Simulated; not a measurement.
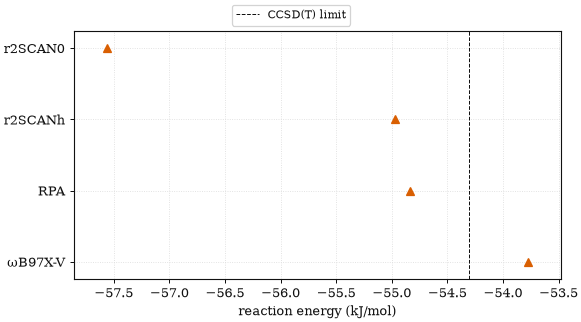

Electronic reaction energy of CH₆FNSSi (NC(F)([SiH3])S) + BNH₃F (NBF) → BSiNH₅F (FBN[SiH3]) + CH₄FNS (NC(F)S) (SMILES in brackets) at several levels (functionals in def2-TZVPP unless a basis is named), isolated molecules at PBE0-D4 triple-zeta geometries, minima by their frequencies, no zero-point or thermal terms. The line is frozen-core CCSD(T) at the basis limit (MP2 extrapolated from triple and quadruple zeta, plus CCSD(T) less MP2 in a smaller set). RPA holds a correlation term that converges slowly with the basis, so part of the distance to the limit is basis error. No dispersion term is added to r2SCAN0 and r2SCANh.

**Which level comes closest to the line (CCSD(T) limit), and which misses most?**

Closest ωB97X-V (−53.8 kJ/mol) and RPA (−54.8 kJ/mol), against −54.3 kJ/mol; farthest r2SCAN0 (−57.6 kJ/mol).

**Give the values.**

```csv
level,kJ/mol,less CCSD(T) limit
r2SCAN0,−57.6,−3.3
r2SCANh,−55.0,−0.7
RPA,−54.8,−0.5
ωB97X-V,−53.8,0.5
CCSD(T) limit,−54.3,0.0
```

Note: one conformer of each flexible molecule.
